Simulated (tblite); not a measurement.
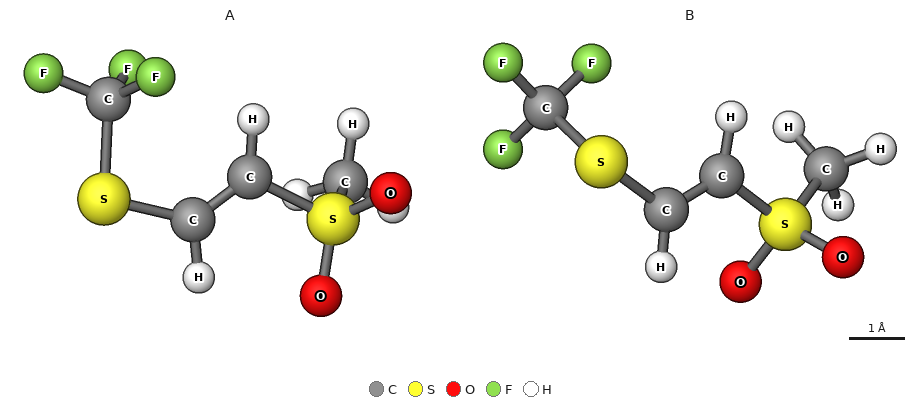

Two geometries of C4H5F3O2S2, drawn at one scale. One is the start of a relaxation, the other its converged end. The picture is a ball-and-stick view, seen from a free direction.

Level of theory: tblite 0.8.0, GFN2-xTB geometry optimisation, gas phase. 

Question: Which one is relaxed?

Answer: Structure A is the relaxed one. The atom that moves furthest after the best rigid fit is an F atom (2.16 Å). Largest moves by element: F 2.16 Å, S 1.45 Å, H 1.44 Å, O 1.22 Å, C 0.65 Å. Near-neighbour distances that change, for instance: O–S 1.510 → 1.436 Å, C–F 1.401 → 1.331 Å, O–S 1.492 → 1.434 Å, C–S 1.758 → 1.812 Å. Bond angles that change, for instance: S–C–H 120.5° → 110.9°, C–S–C 111.8° → 102.5°, C–C–S 121.9° → 130.1°. Groups turn about C–S by about 70°, C–S by about 45°, C–S by about 25°. After 153 geometry steps the energy has fallen by 0.976 eV.

Cost: the GFN2-xTB geometry optimisation behind this (16 atoms in its input) took 1.4 s of wall time on one thread of Arm Neoverse V1, with a peak memory of 0.18 GiB. The host was shared with other jobs.
